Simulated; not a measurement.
**SnP: single-point calculation**

The run: single-point calculation of SnP (4 atoms in the cell). Method and program: DFT PBE, scalar-relativistic, plane waves, PAW, no spin polarisation.

The structure was made by swapping elements on the sites of another compound; it need not be a known phase. It belongs to a series of runs on one base structure; here: nickel arsenide type (P6_3/mmc, No. 194). Figures and captions count atoms from 1; the log counts them from 0 in places.

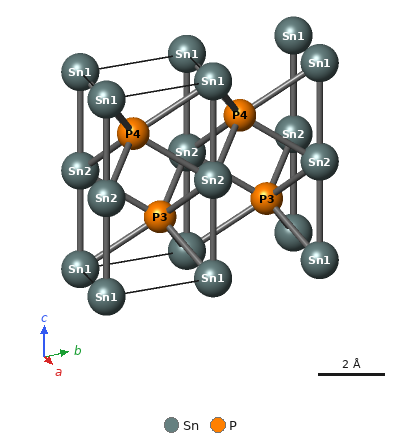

**Figure 1.** The structure (ball-and-stick view of the cell of the calculation, repeated 1 × 2 × 1, seen slightly off an axis; atoms are numbered from 1 in the order of the input). Near neighbours in the crystal (not all of them lie inside the picture): Sn has 6 P at 2.91 Å and 2 Sn at 3.07 Å; P has 6 Sn at 2.91 Å.

The input
```yaml
crystal:
  lattice:
    - [4.2910330049, 0.0, 0.0]
    - [-2.1455165024, 3.7161435907, 0.0]
    - [0.0, 0.0, 6.1300476639]
  atoms:
    - { symbol: Sn, position: [0.0, 0.0, 0.0] }
    - { symbol: Sn, position: [0.0, 0.0, 0.5] }
    - { symbol: P, position: [0.3333333333, 0.6666666667, 0.25] }
    - { symbol: P, position: [0.6666666667, 0.3333333333, 0.75] }
basis:
  ecutwfc: 420
kpoints:
  mp_grid: { grid: [6, 6, 4] }
hamiltonian:
  xc: pbe
scf:
  occupations: { method: gaussian, width: 0.1 }
  lower_state_search: "off"
output:
  forces: true
  stress: true
  eigenvalues: true
```

Machine: 1 thread of Intel Xeon (Granite Rapids), 192 GiB of memory available, shared host.

Command:
```bash
dft run input.yaml --threads 1 --pin off --max-ram 2560MiB --backend cpu --events-out ev --progress --plain --runs-dir out
```

Log
```
Engine: dft, x86_64-unknown-linux-gnu
Pseudopotentials: kind: paw
Pseudopotential: Sn, paw, valence charge 14, recommended cutoff 420 eV (normal), Sn.paw
Pseudopotential: P, paw, valence charge 5, recommended cutoff 420 eV (normal), P.paw
Functional definition: PBE
  parameter kappa = 0.804
  parameter beta = 0.06672455060314922
  exchange = pbe_x(kappa = kappa, mu = beta*pi^2/3)
  correlation = pbe_c(beta = beta)
Crystal: 4 atoms, lattice volume = 97.750 Å³
Basis set: ecut = 420 eV, 1911 PW (Γ), exchange–correlation on 60×60×90 points (8 copies of the dense FFT grid, shifted against one another)
Bands: 23, of which v1, the nominal top of the filled ones, is band 19 counted from 1 (18 counted from 0)
Symmetry: 24 space group operations
Space group: P63/mmc (ITA 194), of the structure as read, at distance tolerance 4.6e-5 Å
k-points: 21 of 144
Non-local potential: Sn, projectors of the file, l = 0: 2, l = 1: 2, l = 2: 2, l = 3: 2
Non-local potential: P, projectors of the file, l = 0: 2, l = 1: 2, l = 2: 2
PAW form: soft (Blöchl's): semilocal exchange-correlation on the pseudo side does not see the compensation charge
PAW one-centre angular grid: Sn, 590 points (default); XC on 64 Gauss nodes
PAW one-centre angular grid: P, 110 points (default); XC on 64 Gauss nodes
Initial density: superposition of atomic densities (neutral atoms: chi_scale 0, normalization atom), corrected by the library's trained network
Initial wavefunctions: pseudopotential atomic-orbital guess
Functional: x = pbe(κ = 0.804, μ = 0.2195149727645171), c = pbe(β = 0.06672455060314922)
SCF iter   1: F=—  HF=-13558.721492 eV  |F-HF|=—  |Δ(HF+E_count)|=         —  Δρ=3.87e-3  dr2=1.42e-2  ethr=1.77e-3  ⟨swp⟩=6.9  Hψ=2471  notcnv=0
preconditioner: auto → Kerker (q_TF=auto, 2.331 Å⁻¹)  [metal: Δε(μ)=0.025 eV  Ē_g=15.892 eV  σ=0.100 eV  W_gap=0.14  n_scr=22 (ndim 8)  ℏωp=23.2 eV  f_vac=0.003  D(μ)=3.39/eV (n_scr^D=22)]
SCF iter   2: F=—  HF=-13558.717716 eV  |F-HF|=—  |Δ(HF+E_count)|=   3.78e-3  Δρ=2.21e-3  dr2=5.34e-3  ethr=3.73e-5  ⟨swp⟩=2.7  Hψ=1063  notcnv=0
SCF iter   3: F=—  HF=-13558.716876 eV  |F-HF|=—  |Δ(HF+E_count)|=   8.40e-4  Δρ=7.62e-4  dr2=7.50e-4  ethr=1.41e-5  ⟨swp⟩=2.5  Hψ=893  notcnv=0
SCF iter   4: F=—  HF=-13558.716698 eV  |F-HF|=—  |Δ(HF+E_count)|=   1.78e-4  Δρ=3.73e-4  dr2=1.90e-4  ethr=1.97e-6  ⟨swp⟩=2.6  Hψ=878  notcnv=0
SCF iter   5: F=—  HF=-13558.716791 eV  |F-HF|=—  |Δ(HF+E_count)|=   9.31e-5  Δρ=2.07e-4  dr2=2.72e-5  ethr=4.99e-7  ⟨swp⟩=2.0  Hψ=886  notcnv=0
SCF iter   6: F=—  HF=-13558.716792 eV  |F-HF|=—  |Δ(HF+E_count)|=   5.65e-7  Δρ=7.82e-5  dr2=4.28e-6  ethr=7.16e-8  ⟨swp⟩=2.0  Hψ=873  notcnv=0
SCF iter   7: F=-13558.716792 eV  HF=-13558.716792 eV  |F-HF|=1.12e-7  |Δ(HF+E_count)|=   5.79e-8  Δρ=7.32e-6  dr2=6.25e-8  ethr=2.63e-10  ⟨swp⟩=6.5  Hψ=3048  notcnv=0
SCF 1 converged in 7 iterations: F = -13558.716792 eV  dr2 = 6.25e-8
  greatest PAW one-centre occupation: 0.992 electrons in one spin orbital (limit 2), on the Sn atom at site 1 (counted from 0), in its partial waves of l = 2
SCF converged after 7 iterations
Free energy (F): -13558.716792 eV
Harris-Foulkes:  -13558.716792 eV  (|F-HF|=1.12e-7)
Internal energy: -13558.700401 eV  (E = F + TS)
E sigma→0 (E₀):  -13558.708597 eV
Entropy (-TS):   -0.016391 eV (-4.098 meV/atom)
Fermi energy:    8.422491 eV
--- Per-component energies (eV) ---
  E_band       = -200.175210
  E_kinetic    = 506.986874
  E_local      = -2210.103681  (includes V_loc(G=0)·N_el)
  E_nonlocal   = 3.043546
  E_hartree    = 1267.119689
  E_xc         = -885.409401
  E_vxc        = -309.979889  (∫ρ·V_xc dr)
  E_paw        = -9410.638072  (= ΣΔE_a)
  E_vpaw       = -724.359283  (= ΣTr[D̂ρ^β])
  E_aug_tail   = 0.000006  (compensation charges beyond the density's cutoff)
  E_ewald      = -2829.699363
  E_smearing   = -0.016391  (= −TS)
  E_closure    = -0.000000  (closes the sum)
  Σ components = -13558.716792   (vs F -13558.716792, Δ=0.00e0)
--- Forces (eV/Å), atoms counted from 1 ---
  atom   1  Sn     0.00000000     0.00000000    -0.00000000
  atom   2  Sn     0.00000000     0.00000000     0.00000000
  atom   3  P      0.00000000     0.00000000     0.00000000
  atom   4  P     -0.00000000    -0.00000000     0.00000000
  max |Σ_I F_I| component: 4.63e-18 eV/Å
--- Stress (GPa, compression-positive) ---
       -6.983193      -0.000000       0.000000
       -0.000000      -6.983193       0.000000
        0.000000       0.000000       8.792951
  P = ⅓ Tr σ = -1.7245 GPa (-17.245 kbar)
--- Band table (eV; the first three rows and the last of 21) ---
  k-point 0: bands = ["-13.3060", "-13.1580", "-13.1580", "-13.0631", "-13.0631", "-13.0469", "-13.0469", "-13.0310", "-13.0310", "-12.9654", "-3.8444", "-1.4559", "1.3170", "4.7247", "6.4489", "6.4489", "7.2516", "7.2516", "7.6490", "8.3740", "10.9396", "11.2029", "11.2029"]
  k-point 1: bands = ["-13.2566", "-13.1398", "-13.1398", "-13.0605", "-13.0605", "-13.0531", "-13.0531", "-13.0460", "-13.0460", "-13.0157", "-3.6307", "-2.0874", "2.1573", "4.4573", "6.5978", "6.5978", "7.1840", "7.1840", "7.6389", "8.0812", "10.9379", "10.9379", "11.0337"]
  k-point 2: bands = ["-13.1366", "-13.1366", "-13.0956", "-13.0956", "-13.0956", "-13.0956", "-13.0544", "-13.0544", "-13.0544", "-13.0544", "-3.0083", "-3.0083", "3.5328", "3.5328", "6.9317", "6.9317", "6.9317", "6.9317", "7.7163", "7.7163", "10.6941", "10.6941", "10.6941"]
  k-point 20: bands = ["-13.1285", "-13.1285", "-13.1053", "-13.1053", "-13.1008", "-13.1008", "-13.0480", "-13.0480", "-13.0470", "-13.0470", "-1.2645", "-1.2645", "0.6002", "0.6002", "3.8888", "3.8888", "7.9966", "7.9966", "8.6582", "8.6582", "10.1554", "10.1554", "11.8358"]
```

Key numbers

| quantity | value |
| --- | --- |
| outcome | converged |
| space group (tolerance 0.01 Å) | P6₃/mmc (194) |
| electrons treated | 38 |
| free energy | −13558.7168 eV |
| Fermi energy | 8.422 eV |
| gap on the k-point mesh | none (metallic) |
| pressure | −1.72 GPa |
| largest force (length of the vector) | under 0.001 eV/Å |
| wall time | 1.6 s |
| peak memory | 0.38 GiB |
